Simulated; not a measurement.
# Pulling apart: C2, between Pd (111) faces with pyramids, part 5 of 6

Wanted: the geometry, energy and conductance at each step of a pull.

DFT PBE, plane waves, PAW; relaxation of a junction, electrodes held but for their tips (the session's first sound run).

So far, conductance of the junction (G₀): step 3 (transmission between the leads, displacement 0 Å) 1.13; step 5 (displacement 0.3 Å) 1.22; step 7 (displacement 0.6 Å) 1.39; step 9 (displacement 0.9 Å) 1.59.

## (10) Relaxing the junction, displacement 1.3 Å

This step: DFT PBE, plane waves, PAW; relaxation of a junction, electrodes held but for their tips.

The electrodes are moved to a displacement of 1.3 Å, starting from the last relaxed geometry, with the added length put in thirds behind each tip atom and into one gap between the tips; the free atoms then relax.

The cell differs from the one that the last finished run ended in (c 26.389 → 26.789 Å).

Contents of input.yaml:

```yaml
crystal:
  lattice:
    - [8.3580021536, 0.0, 0.0]
    - [4.1790010768, 7.2382421899, 0.0]
    - [0.0, 0.0, 26.789374137]
  atoms:
    - { symbol: Pd, position: [0.722222222, 0.722222222, 0.0] }
    - { symbol: Pd, position: [0.722222222, 0.055555556, 0.0] }
    - { symbol: Pd, position: [0.722222222, 0.388888889, 0.0] }
    - { symbol: Pd, position: [0.055555556, 0.722222222, 0.0] }
    - { symbol: Pd, position: [0.055555556, 0.055555556, 0.0] }
    - { symbol: Pd, position: [0.055555556, 0.388888889, 0.0] }
    - { symbol: Pd, position: [0.388888889, 0.722222222, 0.0] }
    - { symbol: Pd, position: [0.388888889, 0.055555556, 0.0] }
    - { symbol: Pd, position: [0.388888889, 0.388888889, 0.0] }
    - { symbol: Pd, position: [0.833333333, 0.833333333, 0.084912773] }
    - { symbol: Pd, position: [0.833333333, 0.166666667, 0.084912773] }
    - { symbol: Pd, position: [0.833333333, 0.5, 0.084912773] }
    - { symbol: Pd, position: [0.166666667, 0.833333333, 0.084912773] }
    - { symbol: Pd, position: [0.166666667, 0.166666667, 0.084912773] }
    - { symbol: Pd, position: [0.166666667, 0.5, 0.084912773] }
    - { symbol: Pd, position: [0.5, 0.833333333, 0.084912773] }
    - { symbol: Pd, position: [0.5, 0.166666667, 0.084912773] }
    - { symbol: Pd, position: [0.5, 0.5, 0.084912773] }
    - { symbol: Pd, position: [0.944444444, 0.944444444, 0.169825547] }
    - { symbol: Pd, position: [0.944444444, 0.277777778, 0.169825547] }
    - { symbol: Pd, position: [0.944444444, 0.611111111, 0.169825547] }
    - { symbol: Pd, position: [0.277777778, 0.944444444, 0.169825547] }
    - { symbol: Pd, position: [0.277777778, 0.277777778, 0.169825547] }
    - { symbol: Pd, position: [0.277777778, 0.611111111, 0.169825547] }
    - { symbol: Pd, position: [0.611111111, 0.944444444, 0.169825547] }
    - { symbol: Pd, position: [0.611111111, 0.277777778, 0.169825547] }
    - { symbol: Pd, position: [0.611111111, 0.611111111, 0.169825547] }
    - { symbol: Pd, position: [0.393137372, 0.393137372, 0.253590577] }
    - { symbol: Pd, position: [0.713725255, 0.393137372, 0.253590577] }
    - { symbol: Pd, position: [0.393137372, 0.713725255, 0.253590577] }
    - { symbol: Pd, position: [0.5, 0.5, 0.357139793] }
    - { symbol: C, position: [0.5, 0.5, 0.430738287] }
    - { symbol: C, position: [0.5, 0.5, 0.484348938] }
    - { symbol: Pd, position: [0.5, 0.5, 0.557947433] }
    - { symbol: Pd, position: [0.606862628, 0.606862628, 0.661496648] }
    - { symbol: Pd, position: [0.286274745, 0.606862628, 0.661496648] }
    - { symbol: Pd, position: [0.606862628, 0.286274745, 0.661496648] }
    - { symbol: Pd, position: [0.388888889, 0.388888889, 0.745261679] }
    - { symbol: Pd, position: [0.388888889, 0.722222222, 0.745261679] }
    - { symbol: Pd, position: [0.388888889, 0.055555556, 0.745261679] }
    - { symbol: Pd, position: [0.722222222, 0.388888889, 0.745261679] }
    - { symbol: Pd, position: [0.722222222, 0.722222222, 0.745261679] }
    - { symbol: Pd, position: [0.722222222, 0.055555556, 0.745261679] }
    - { symbol: Pd, position: [0.055555556, 0.388888889, 0.745261679] }
    - { symbol: Pd, position: [0.055555556, 0.722222222, 0.745261679] }
    - { symbol: Pd, position: [0.055555556, 0.055555556, 0.745261679] }
    - { symbol: Pd, position: [0.5, 0.5, 0.830174453] }
    - { symbol: Pd, position: [0.5, 0.833333333, 0.830174453] }
    - { symbol: Pd, position: [0.5, 0.166666667, 0.830174453] }
    - { symbol: Pd, position: [0.833333333, 0.5, 0.830174453] }
    - { symbol: Pd, position: [0.833333333, 0.833333333, 0.830174453] }
    - { symbol: Pd, position: [0.833333333, 0.166666667, 0.830174453] }
    - { symbol: Pd, position: [0.166666667, 0.5, 0.830174453] }
    - { symbol: Pd, position: [0.166666667, 0.833333333, 0.830174453] }
    - { symbol: Pd, position: [0.166666667, 0.166666667, 0.830174453] }
    - { symbol: Pd, position: [0.611111111, 0.611111111, 0.915087226] }
    - { symbol: Pd, position: [0.611111111, 0.944444444, 0.915087226] }
    - { symbol: Pd, position: [0.611111111, 0.277777778, 0.915087226] }
    - { symbol: Pd, position: [0.944444444, 0.611111111, 0.915087226] }
    - { symbol: Pd, position: [0.944444444, 0.944444444, 0.915087226] }
    - { symbol: Pd, position: [0.944444444, 0.277777778, 0.915087226] }
    - { symbol: Pd, position: [0.277777778, 0.611111111, 0.915087226] }
    - { symbol: Pd, position: [0.277777778, 0.944444444, 0.915087226] }
    - { symbol: Pd, position: [0.277777778, 0.277777778, 0.915087226] }
kpoints:
  mp_grid: { grid: [2, 2, 1] }
scf:
  occupations: { method: fermi_dirac, width: 0.1 }
hamiltonian:
  xc: pbe
relax:
  constraints:
    - { sites: [0, 1, 2, 3, 4, 5, 6, 7, 8, 9, 10, 11, 12, 13, 14, 15, 16, 17, 18, 19, 20, 21, 22, 23, 24, 25, 26, 37, 38, 39, 40, 41, 42, 43, 44, 45, 46, 47, 48, 49, 50, 51, 52, 53, 54, 55, 56, 57, 58, 59, 60, 61, 62, 63] }
  f_tol: 0.05
  max_steps: 45
```

Launch:

```sh
dft run input.yaml --threads 16 --pin off --max-ram 61440MiB --backend cuda --events-out ev --progress --plain --runs-dir out --max-vram 78GiB
```

Numbers of over 12 decimals in the logs are rounded to 6 here.

Output:

```text
[...]
Crystal: 64 atoms, lattice volume = 1620.683 Å³
Basis set: ecut = 420 eV, 31493 PW (Γ), exchange–correlation on 120×120×360 points (8 copies of the dense FFT grid, shifted against one another)
Bands: 675, of which v1, the nominal top of the filled ones, is band 562 counted from 1 (561 counted from 0)
Symmetry: 12 space group operations
[...]
k-points: 2 of 4
[...]
- { symbol: Pd, position: [0.833333, 0.833333, 0.084913] }
    - { symbol: Pd, position: [0.833333333, 0.166667, 0.084913] }
    - { symbol: Pd, position: [0.833333, 0.5, 0.084913] }
[...]
- { symbol: C, position: [0.500000, 0.5, 0.433304] }
    - { symbol: C, position: [0.500000, 0.5, 0.481783] }
[...]
- { symbol: Pd, position: [0.944444, 0.277778, 0.915087] }
    - { symbol: Pd, position: [0.277778, 0.611111, 0.915087] }
    - { symbol: Pd, position: [0.277778, 0.944444, 0.915087] }
    - { symbol: Pd, position: [0.277777778, 0.277778, 0.915087] }
[key lines of the parts left out:]
SCF converged after 9 iterations
```

It took 8.2 s on 1 × NVIDIA GB200 with 16 threads of Arm Neoverse V2, shared host; peak memory 1.7 GiB; 17 s of CPU time.

The largest force component on a free atom ends at 0.007 eV/Å, under the limit of 0.05. The apex atoms end 5.19 Å apart, and their nearest bridge atoms lie at 1.95 Å (Pd–C) and 1.95 Å (Pd–C).

## (11) Transmission between the leads, displacement 1.3 Å

This step: DFT PBE, plane waves, PAW; transmission of a junction between electrodes.

The transmission is computed for this geometry in the same way.

Contents of input.yaml:

```yaml
crystal:
  lattice:
    - [8.3580021536, 0.0, 0.0]
    - [4.1790010768, 7.2382421899, 0.0]
    - [0.0, 0.0, 26.789374137]
  atoms:
    - { symbol: Pd, position: [0.722222222, 0.722222222, -1.0e-10] }
    - { symbol: Pd, position: [0.722222222, 0.055555556, -1.0e-10] }
    - { symbol: Pd, position: [0.722222222, 0.388888889, -1.0e-10] }
    - { symbol: Pd, position: [0.055555556, 0.722222222, -1.0e-10] }
    - { symbol: Pd, position: [0.0555555557, 0.0555555557, -1.0e-10] }
    - { symbol: Pd, position: [0.0555555557, 0.3888888887, -1.0e-10] }
    - { symbol: Pd, position: [0.388888889, 0.722222222, -1.0e-10] }
    - { symbol: Pd, position: [0.3888888887, 0.0555555557, -1.0e-10] }
    - { symbol: Pd, position: [0.388888889, 0.388888889, -1.0e-10] }
    - { symbol: Pd, position: [0.8333333333, 0.8333333333, 0.0849127729] }
    - { symbol: Pd, position: [0.833333333, 0.166666667, 0.0849127729] }
    - { symbol: Pd, position: [0.833333333, 0.5, 0.0849127729] }
    - { symbol: Pd, position: [0.166666667, 0.833333333, 0.0849127729] }
    - { symbol: Pd, position: [0.1666666667, 0.1666666667, 0.0849127729] }
    - { symbol: Pd, position: [0.166666667, 0.5, 0.0849127729] }
    - { symbol: Pd, position: [0.5, 0.833333333, 0.0849127729] }
    - { symbol: Pd, position: [0.5, 0.166666667, 0.0849127729] }
    - { symbol: Pd, position: [0.5, 0.5, 0.0849127729] }
    - { symbol: Pd, position: [0.9444444443, 0.9444444443, 0.1698255469] }
    - { symbol: Pd, position: [0.944444444, 0.277777778, 0.1698255469] }
    - { symbol: Pd, position: [0.9444444443, 0.6111111113, 0.1698255469] }
    - { symbol: Pd, position: [0.277777778, 0.944444444, 0.1698255469] }
    - { symbol: Pd, position: [0.277777778, 0.277777778, 0.1698255469] }
    - { symbol: Pd, position: [0.277777778, 0.611111111, 0.1698255469] }
    - { symbol: Pd, position: [0.6111111113, 0.9444444443, 0.1698255469] }
    - { symbol: Pd, position: [0.611111111, 0.277777778, 0.1698255469] }
    - { symbol: Pd, position: [0.611111111, 0.611111111, 0.1698255469] }
    - { symbol: Pd, position: [0.3929034476, 0.3929034476, 0.2528008611] }
    - { symbol: Pd, position: [0.7141931048, 0.3929034476, 0.2528008611] }
    - { symbol: Pd, position: [0.3929034476, 0.7141931048, 0.2528008611] }
    - { symbol: Pd, position: [0.5, 0.5, 0.3606378429] }
    - { symbol: C, position: [0.5, 0.5, 0.4333043546] }
    - { symbol: C, position: [0.5, 0.5, 0.4817828713] }
    - { symbol: Pd, position: [0.5, 0.5, 0.554449383] }
    - { symbol: Pd, position: [0.6070965524, 0.6070965524, 0.6622863648] }
    - { symbol: Pd, position: [0.2858068952, 0.6070965524, 0.6622863648] }
    - { symbol: Pd, position: [0.6070965524, 0.2858068952, 0.6622863648] }
    - { symbol: Pd, position: [0.388888889, 0.388888889, 0.7452616789] }
    - { symbol: Pd, position: [0.388888889, 0.722222222, 0.7452616789] }
    - { symbol: Pd, position: [0.3888888887, 0.0555555557, 0.7452616789] }
    - { symbol: Pd, position: [0.722222222, 0.388888889, 0.7452616789] }
    - { symbol: Pd, position: [0.722222222, 0.722222222, 0.7452616789] }
    - { symbol: Pd, position: [0.722222222, 0.055555556, 0.7452616789] }
    - { symbol: Pd, position: [0.0555555557, 0.3888888887, 0.7452616789] }
    - { symbol: Pd, position: [0.055555556, 0.722222222, 0.7452616789] }
    - { symbol: Pd, position: [0.0555555557, 0.0555555557, 0.7452616789] }
    - { symbol: Pd, position: [0.5, 0.5, 0.8301744529] }
    - { symbol: Pd, position: [0.5, 0.833333333, 0.8301744529] }
    - { symbol: Pd, position: [0.5, 0.166666667, 0.8301744529] }
    - { symbol: Pd, position: [0.833333333, 0.5, 0.8301744529] }
    - { symbol: Pd, position: [0.8333333333, 0.8333333333, 0.8301744529] }
    - { symbol: Pd, position: [0.833333333, 0.166666667, 0.8301744529] }
    - { symbol: Pd, position: [0.166666667, 0.5, 0.8301744529] }
    - { symbol: Pd, position: [0.166666667, 0.833333333, 0.8301744529] }
    - { symbol: Pd, position: [0.1666666667, 0.1666666667, 0.8301744529] }
    - { symbol: Pd, position: [0.611111111, 0.611111111, 0.9150872259] }
    - { symbol: Pd, position: [0.6111111113, 0.9444444443, 0.9150872259] }
    - { symbol: Pd, position: [0.611111111, 0.277777778, 0.9150872259] }
    - { symbol: Pd, position: [0.9444444443, 0.6111111113, 0.9150872259] }
    - { symbol: Pd, position: [0.9444444443, 0.9444444443, 0.9150872259] }
    - { symbol: Pd, position: [0.944444444, 0.277777778, 0.9150872259] }
    - { symbol: Pd, position: [0.277777778, 0.611111111, 0.9150872259] }
    - { symbol: Pd, position: [0.277777778, 0.944444444, 0.9150872259] }
    - { symbol: Pd, position: [0.277777778, 0.277777778, 0.9150872259] }
kpoints:
  mp_grid: { grid: [4, 4, 1] }
scf:
  occupations: { method: fermi_dirac, width: 0.1 }
hamiltonian:
  xc: pbe
output:
  transmission:
    leads: [[55, 0]]
    e_range: [-0.42, 0.42]
    de: 0.035
    kmesh: [4, 4]
  write_potential: true
  write_density: true
  volumetric_format: npy
```

Output:

```text
[...]
Crystal: 64 atoms, lattice volume = 1620.683 Å³
Basis set: ecut = 420 eV, 31493 PW (Γ)
Bands: 675, of which v1, the nominal top of the filled ones, is band 562 counted from 1 (561 counted from 0)
Symmetry: 12 space group operations
[...]
k-points: 4 of 16
[...]
transmission: 168 of 168 steps passed
[...]
SCF converged after 16 iterations
[...]
--- Transmission ---
  basis      : 517 plane waves across, 42 finite elements along
  points     : 4, standing for a mesh of 4 x 4
  on the GPU : 4 of these points
[...]
filled         : 46.3 meV over the level at which it is neutral
    channels       : 1.056250e1 a spin
[...]
junction   : crystal 0 to crystal 0, -0.44 to 24.08 Å
    transmission   : 1.703658e0 a spin
[...]
resistance     : 4.0978e-3 Ω µm² beyond half of each lead's own
```

It took 1.8 min on 1 × NVIDIA GB200 with 16 threads; peak memory 6.5 GiB.

The conductance is 1.63 G₀. The conductance is 1.0 times that of the last run that gave one. The lead's Hamiltonian steps by 59.0 meV, which the program calls too much for a lead. The largest term of the program's error estimate is over 1000 %, from the steps of its leads' Hamiltonians or their offsets.

## (12) Relaxing the junction, displacement 1.8 Å

This step: DFT PBE, plane waves, PAW; relaxation of a junction, electrodes held but for their tips.

The electrodes are moved to a displacement of 1.8 Å, starting from the last relaxed geometry, with the added length put in thirds behind each tip atom and into one gap between the tips; the free atoms then relax.

The cell differs from the one that the last finished run ended in (c 26.789 → 27.289 Å).

Contents of input.yaml:

```yaml
crystal:
  lattice:
    - [8.3580021536, 0.0, 0.0]
    - [4.1790010768, 7.2382421899, 0.0]
    - [0.0, 0.0, 27.289374137]
  atoms:
    - { symbol: Pd, position: [0.722222222, 0.722222222, 0.0] }
    - { symbol: Pd, position: [0.722222222, 0.055555556, 0.0] }
    - { symbol: Pd, position: [0.722222222, 0.388888889, 0.0] }
    - { symbol: Pd, position: [0.055555556, 0.722222222, 0.0] }
    - { symbol: Pd, position: [0.055555556, 0.055555556, 0.0] }
    - { symbol: Pd, position: [0.055555556, 0.388888889, 0.0] }
    - { symbol: Pd, position: [0.388888889, 0.722222222, 0.0] }
    - { symbol: Pd, position: [0.388888889, 0.055555556, 0.0] }
    - { symbol: Pd, position: [0.388888889, 0.388888889, 0.0] }
    - { symbol: Pd, position: [0.833333333, 0.833333333, 0.083356988] }
    - { symbol: Pd, position: [0.833333333, 0.166666667, 0.083356988] }
    - { symbol: Pd, position: [0.833333333, 0.5, 0.083356988] }
    - { symbol: Pd, position: [0.166666667, 0.833333333, 0.083356988] }
    - { symbol: Pd, position: [0.166666667, 0.166666667, 0.083356988] }
    - { symbol: Pd, position: [0.166666667, 0.5, 0.083356988] }
    - { symbol: Pd, position: [0.5, 0.833333333, 0.083356988] }
    - { symbol: Pd, position: [0.5, 0.166666667, 0.083356988] }
    - { symbol: Pd, position: [0.5, 0.5, 0.083356988] }
    - { symbol: Pd, position: [0.944444444, 0.944444444, 0.166713978] }
    - { symbol: Pd, position: [0.944444444, 0.277777778, 0.166713978] }
    - { symbol: Pd, position: [0.944444444, 0.611111111, 0.166713978] }
    - { symbol: Pd, position: [0.277777778, 0.944444444, 0.166713978] }
    - { symbol: Pd, position: [0.277777778, 0.277777778, 0.166713978] }
    - { symbol: Pd, position: [0.277777778, 0.611111111, 0.166713978] }
    - { symbol: Pd, position: [0.611111111, 0.944444444, 0.166713978] }
    - { symbol: Pd, position: [0.611111111, 0.277777778, 0.166713978] }
    - { symbol: Pd, position: [0.611111111, 0.611111111, 0.166713978] }
    - { symbol: Pd, position: [0.392903448, 0.392903448, 0.248169006] }
    - { symbol: Pd, position: [0.714193105, 0.392903448, 0.248169006] }
    - { symbol: Pd, position: [0.392903448, 0.714193105, 0.248169006] }
    - { symbol: Pd, position: [0.5, 0.5, 0.360137566] }
    - { symbol: C, position: [0.5, 0.5, 0.431472671] }
    - { symbol: C, position: [0.5, 0.5, 0.48517034] }
    - { symbol: Pd, position: [0.5, 0.5, 0.556505445] }
    - { symbol: Pd, position: [0.607096552, 0.607096552, 0.668474005] }
    - { symbol: Pd, position: [0.285806895, 0.607096552, 0.668474005] }
    - { symbol: Pd, position: [0.607096552, 0.285806895, 0.668474005] }
    - { symbol: Pd, position: [0.388888889, 0.388888889, 0.749929033] }
    - { symbol: Pd, position: [0.388888889, 0.722222222, 0.749929033] }
    - { symbol: Pd, position: [0.388888889, 0.055555556, 0.749929033] }
    - { symbol: Pd, position: [0.722222222, 0.388888889, 0.749929033] }
    - { symbol: Pd, position: [0.722222222, 0.722222222, 0.749929033] }
    - { symbol: Pd, position: [0.722222222, 0.055555556, 0.749929033] }
    - { symbol: Pd, position: [0.055555556, 0.388888889, 0.749929033] }
    - { symbol: Pd, position: [0.055555556, 0.722222222, 0.749929033] }
    - { symbol: Pd, position: [0.055555556, 0.055555556, 0.749929033] }
    - { symbol: Pd, position: [0.5, 0.5, 0.833286022] }
    - { symbol: Pd, position: [0.5, 0.833333333, 0.833286022] }
    - { symbol: Pd, position: [0.5, 0.166666667, 0.833286022] }
    - { symbol: Pd, position: [0.833333333, 0.5, 0.833286022] }
    - { symbol: Pd, position: [0.833333333, 0.833333333, 0.833286022] }
    - { symbol: Pd, position: [0.833333333, 0.166666667, 0.833286022] }
    - { symbol: Pd, position: [0.166666667, 0.5, 0.833286022] }
    - { symbol: Pd, position: [0.166666667, 0.833333333, 0.833286022] }
    - { symbol: Pd, position: [0.166666667, 0.166666667, 0.833286022] }
    - { symbol: Pd, position: [0.611111111, 0.611111111, 0.916643011] }
    - { symbol: Pd, position: [0.611111111, 0.944444444, 0.916643011] }
    - { symbol: Pd, position: [0.611111111, 0.277777778, 0.916643011] }
    - { symbol: Pd, position: [0.944444444, 0.611111111, 0.916643011] }
    - { symbol: Pd, position: [0.944444444, 0.944444444, 0.916643011] }
    - { symbol: Pd, position: [0.944444444, 0.277777778, 0.916643011] }
    - { symbol: Pd, position: [0.277777778, 0.611111111, 0.916643011] }
    - { symbol: Pd, position: [0.277777778, 0.944444444, 0.916643011] }
    - { symbol: Pd, position: [0.277777778, 0.277777778, 0.916643011] }
kpoints:
  mp_grid: { grid: [2, 2, 1] }
scf:
  occupations: { method: fermi_dirac, width: 0.1 }
hamiltonian:
  xc: pbe
relax:
  constraints:
    - { sites: [0, 1, 2, 3, 4, 5, 6, 7, 8, 9, 10, 11, 12, 13, 14, 15, 16, 17, 18, 19, 20, 21, 22, 23, 24, 25, 26, 37, 38, 39, 40, 41, 42, 43, 44, 45, 46, 47, 48, 49, 50, 51, 52, 53, 54, 55, 56, 57, 58, 59, 60, 61, 62, 63] }
  f_tol: 0.05
  max_steps: 45
```

Output:

```text
[...]
Crystal: 64 atoms, lattice volume = 1650.932 Å³
Basis set: ecut = 420 eV, 32179 PW (Γ), exchange–correlation on 120×120×384 points (8 copies of the dense FFT grid, shifted against one another)
Bands: 675, of which v1, the nominal top of the filled ones, is band 562 counted from 1 (561 counted from 0)
Symmetry: 12 space group operations
[...]
k-points: 2 of 4
[...]
- { symbol: Pd, position: [0.833333, 0.833333, 0.083357] }
    - { symbol: Pd, position: [0.833333, 0.166666667, 0.083357] }
    - { symbol: Pd, position: [0.833333, 0.500000, 0.083357] }
[...]
- { symbol: C, position: [0.5, 0.500000, 0.434640] }
    - { symbol: C, position: [0.5, 0.500000, 0.482003] }
[...]
- { symbol: Pd, position: [0.944444, 0.277777778, 0.916643] }
    - { symbol: Pd, position: [0.277778, 0.611111111, 0.916643] }
    - { symbol: Pd, position: [0.277778, 0.944444, 0.916643] }
    - { symbol: Pd, position: [0.277778, 0.277777778, 0.916643] }
[key lines of the parts left out:]
SCF converged after 3 iterations
```

The job ended after 6.9 s (1 × NVIDIA GB200 with 16 threads; peak memory 1.6 GiB; 17 s of CPU time).

The largest force component on a free atom ends at 0.013 eV/Å, under the limit of 0.05. The apex atoms end 5.12 Å apart, and their nearest bridge atoms lie at 1.92 Å (Pd–C) and 1.92 Å (Pd–C).

## (13) Comparing the runs

Times are for 1 × NVIDIA GB200 with 16 threads of Arm Neoverse V2, shared host. Results by setting:

| no. | displacement (Å) | energy at zero smearing less the lowest (eV) | time | memory (GiB) |
| --- | --- | --- | --- | --- |
| 1 | 0 | 0 | 6.5 s | 1.7 |
| 2 | 0.3 | 0.4401 | 5.9 s | 1.6 |
| 3 | 0.6 | 0.9570 | 6.7 s | 1.6 |
| 4 | 0.9 | 1.492 | 7.6 s | 1.6 |
| 5 | 1.3 | 2.141 | 8.2 s | 1.7 |
| 6 | 1.8 | 2.772 | 6.9 s | 1.6 |

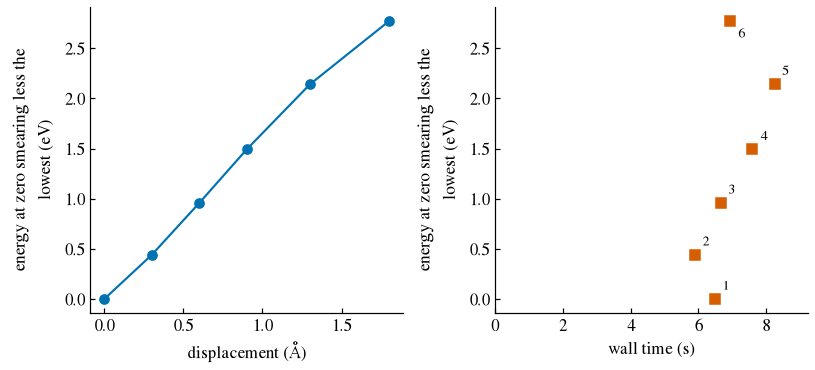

The series as plots; the last panel sets the first result against cost, with the runs numbered as in the table.

(Continued in part 6 of 6.)

[Logs are printed without paths, hosts, clocks, repeated set-up lines and the standing remarks that a program may print on its own settings, such as how far it seeks lower states.]

[Hosts, paths, dates, database ids (printed as entryN), source tags and the programs' standing remarks are cut or masked in the printed files.]
